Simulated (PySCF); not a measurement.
**C$_{3}$H$_{10}$BFO$_{2}$: density, localisation and related maps**

Input file:

```
{"job": {"kind": "nmr", "xc": "PBE0", "basis": "pcSseg-1", "pop": false}, "charge": 0, "multiplicity": 1}
C     -1.474997     1.103402     0.618925
O     -0.736073     0.219896    -0.188569
C     -1.297622    -1.065790    -0.327477
B      0.728049     0.599611    -1.061909
O      1.577348    -0.496203    -0.757643
C      2.191413    -0.554116     0.443490
F      1.299613    -0.909230     1.455517
H     -0.942083     2.051221     0.634702
H     -2.479740     1.256935     0.207534
H     -1.556428     0.711759     1.639226
H     -1.405831    -1.542042     0.652434
H     -2.274828    -1.010882    -0.821067
H     -0.603664    -1.641999    -0.934822
H      1.012142     1.647043    -0.580071
H      0.390810     0.565887    -2.190491
H      2.617497     0.409403     0.771617
H      2.954394    -1.344895     0.438601
```

Command:

```sh
OMP_NUM_THREADS=1 python ens_run.py task.json out
```

Geometry: GFN2-xTB.

Method: PBE0/pcSseg-1, SCF density, gas phase, non-relativistic in PySCF.

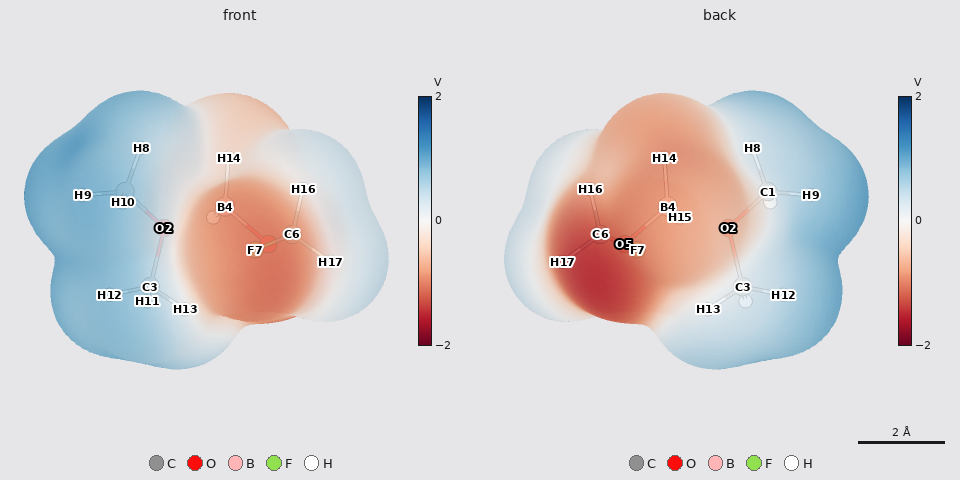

Figure 1. The molecular electrostatic potential painted on the density surface at 0.001 e/bohr³, seen from the front and from behind; the colour scale runs from red (negative) to blue (positive).

Describe the electrostatic potential map.

Answer. The most negative region (about −1.5 V, or −35 kcal/mol for a unit charge) lies over O5, the most positive (about +1.0 V, or +23 kcal/mol for a unit charge) over C1 and H9. O5 is a likely acceptor of a hydrogen bond.

What dipole moment does the calculation give?

Answer. Its dipole moment is 3.23 D.

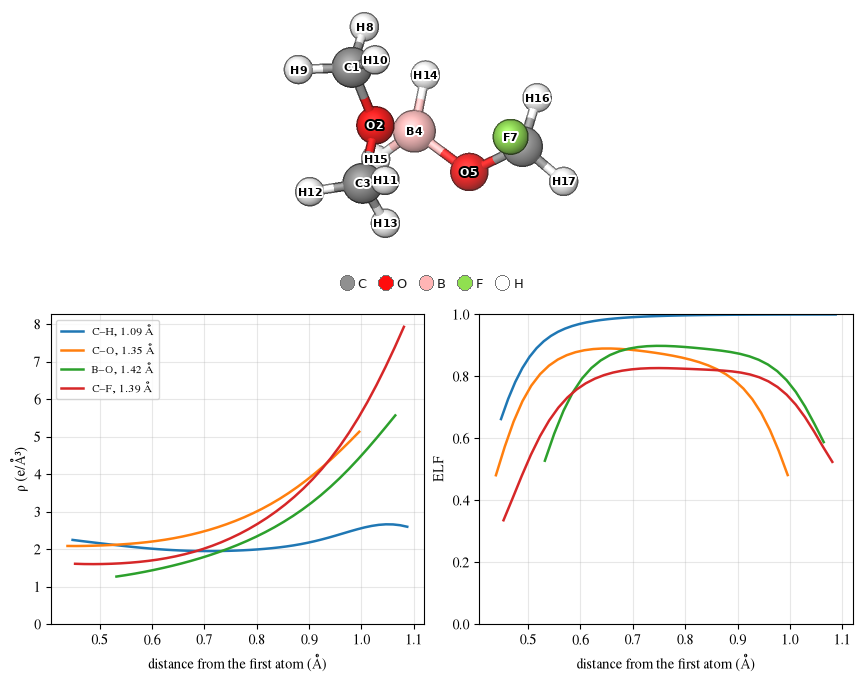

Figure 2. Electron density and electron localisation function along straight lines between neighbouring atoms. The curves leave out the atomic cores. The structure is drawn too.

What can be read from the curves?

Answer. C–H (1.09 Å): the density is about 2.1 e/Å³ at the midpoint; the ELF climbs to about 1 towards the hydrogen, as it does in any bond to H: a covalent bond by its length.
C–O (1.35 Å): the density is about 2.4 e/Å³ at the midpoint, with its minimum of 2.1 e/Å³ about 0.5 Å from C; the ELF peaks at about 0.90 between the atoms: a shared but strongly polarised pair.
B–O (1.42 Å): ρ is about 1.8 e/Å³ halfway; the ELF peaks at about 0.90 between the atoms; a shared but strongly polarised pair.
C–F (1.39 Å): ρ at the midpoint is about 2 e/Å³, with its minimum of 1.6 e/Å³ about 0.5 Å from C; the ELF peaks at about 0.85 between the atoms: a shared but strongly polarised pair.

Timing: the PBE0/pcSseg-1 NMR shielding run behind this (17 atoms in its input) needed 45 s of wall time on one thread of Arm Neoverse N1, with a peak memory of 0.97 GiB. The host was shared with other jobs.
